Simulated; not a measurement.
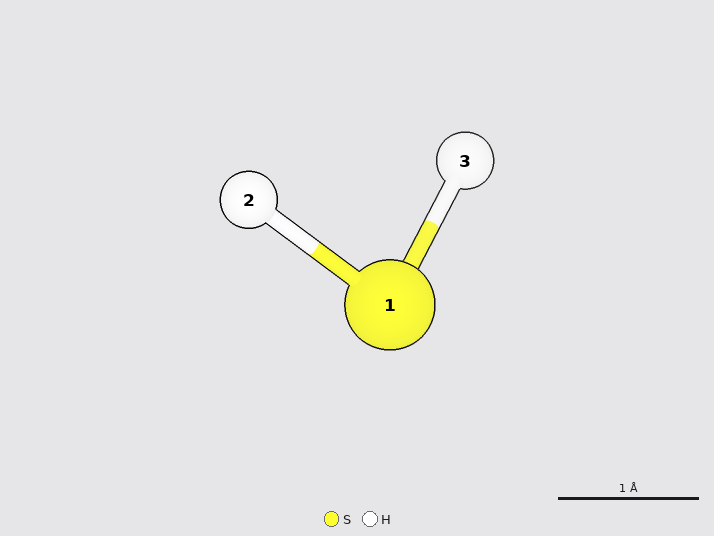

The view is orthographic, and the bar gives the scale. Computed geometry: PBE0-D4/def2-TZVP optimisation.

Reconstruct the coordinates (Å) as seen: x to the right, y up, z towards the viewer, origin at the mean of the atomic positions.

```xyz
3
H2S
S    0.16  -0.60   0.07
H   -0.85   0.16   0.53
H    0.70   0.44  -0.60
```

Run time: the PBE0-D4/def2-TZVP relaxation behind this (3 atoms in its input) took 0.6 s on 4 threads of Arm Neoverse V2. The host was shared, and the program was a development build.
